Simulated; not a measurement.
Input

```
crystal:
  periodic: [false, false, false]
  atoms:
    - {symbol: C, position_ang: [1.470068, 0.167439, -1.184976]}
    - {symbol: C, position_ang: [0.714451, -0.263378, -0.186314]}
    - {symbol: F, position_ang: [1.134780, -1.235429, 0.628151]}
    - {symbol: C, position_ang: [-0.605700, 0.239397, 0.138972]}
    - {symbol: F, position_ang: [-1.052324, 1.212678, -0.660835]}
    - {symbol: C, position_ang: [-1.409650, -0.152169, 1.127672]}
    - {symbol: F, position_ang: [-2.588081, 0.375601, 1.328401]}
    - {symbol: F, position_ang: [-1.139332, -1.082690, 1.998949]}
    - {symbol: H, position_ang: [1.113345, 0.953863, -1.832468]}
    - {symbol: H, position_ang: [2.445342, -0.266511, -1.354753]}
basis:
  gaussian: {orbitals: def2-TZVPP}
hamiltonian: {xc: pbe0, dispersion: d4}
output: {orbitals: {seedname: orbitals}}
```

Command:

```sh
dft run in.yaml --threads 8 --pin off --events-out ev --progress --plain --max-ram 18278MiB
```

Geometry: PBE0-D4/def2-TZVP.

Theory: RKS PBE0-D4/def2-TZVPP.

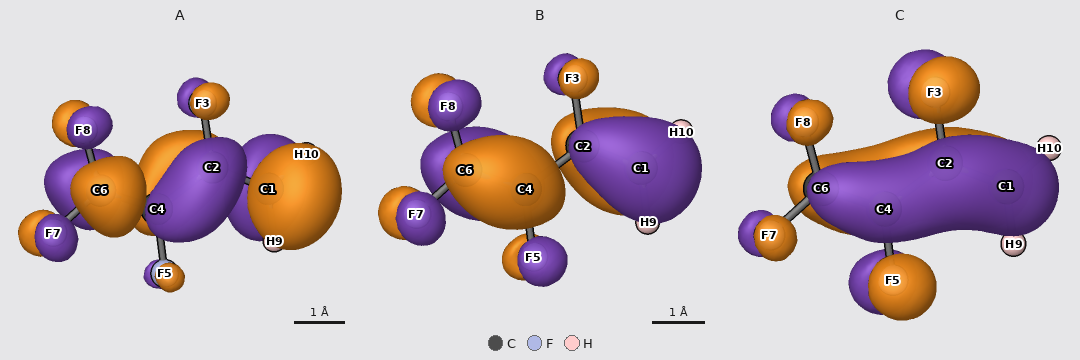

C$_{4}$H$_{2}$F$_{4}$ (SMILES C=C(F)C(F)=C(F)F). Three frontier orbitals at ±0.1 Å⁻³ᐟ² (orange and purple are the two phases), in no order.

Question: Which picture is the HOMO−1, the HOMO and the LUMO?

Answer: C is the HOMO−1 (−9.00 eV). It lies mainly on C2 (about 20 %), C4 (about 20 %), C1 (about 15 %), F3 (about 15 %), F5 (about 10 %) and C6 (about 5 %); it changes sign across the molecular plane (π type); π-bonding across C1–C2, C2–C4 and C4–C6; π-antibonding (a node) across C2–F3 and C4–F5. B is the HOMO (−7.10 eV). It lies mainly on C1 (about 25 %), C6 (about 20 %), C4 (about 20 %), C2 (about 10 %) and F8 (about 5 %); it changes sign across the molecular plane (π type); π-bonding across C1–C2 and C4–C6; π-antibonding (a node) across C2–C4. A is the LUMO (−1.12 eV). It lies mainly on C1 (about 25 %), C6 (about 20 %), C2 (about 20 %) and C4 (about 15 %); it changes sign across the molecular plane (π type); π-bonding across C2–C4; π-antibonding (a node) across C1–C2 and C4–C6.

Question: What is the HOMO–LUMO gap?

Answer: 5.98 eV between the orbital energies.

A run of the PBE0-D4/def2-TZVPP single point behind this (10 atoms in its input) took 2.3 s on 8 threads of Arm Neoverse V1. The host was shared, and the program was a development build.
